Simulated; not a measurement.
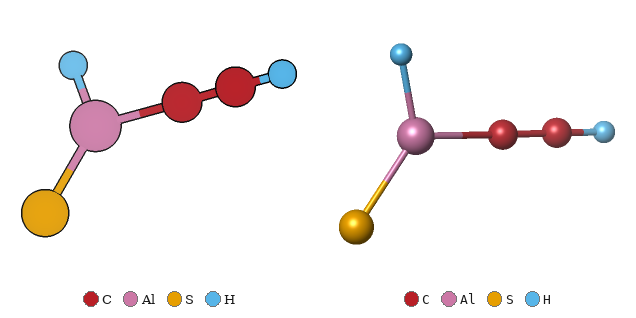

Two views of one molecule.

State: charge −1, singlet. Computed geometry: PBE0-D4/def2-TZVPD optimisation. No frequency run is at hand to confirm it as a minimum.

### Count the atoms of each element.

C₂H₂AlS⁻, 6 atoms: 2 carbon, 2 hydrogen, 1 aluminium and 1 sulfur.

### Count the bonded pairs by element.

1 C–C, 1 C–Al, 1 Al–S, 1 C–H, 1 Al–H.

### What is its SMILES?

C#[C][AlH][S-]

### Name functional groups in it.

Among them: alkyne.

### How many sets of symmetry-equivalent atoms are there?

6: 1 C, 1 C, 1 Al, 1 S, 1 H, 1 H.

Run time: the PBE0-D4/def2-TZVPD relaxation behind this (6 atoms in its input) took 16 s (wall time) on 2 threads of Intel Xeon 6975P-C. The host was shared, and the program was a development build.
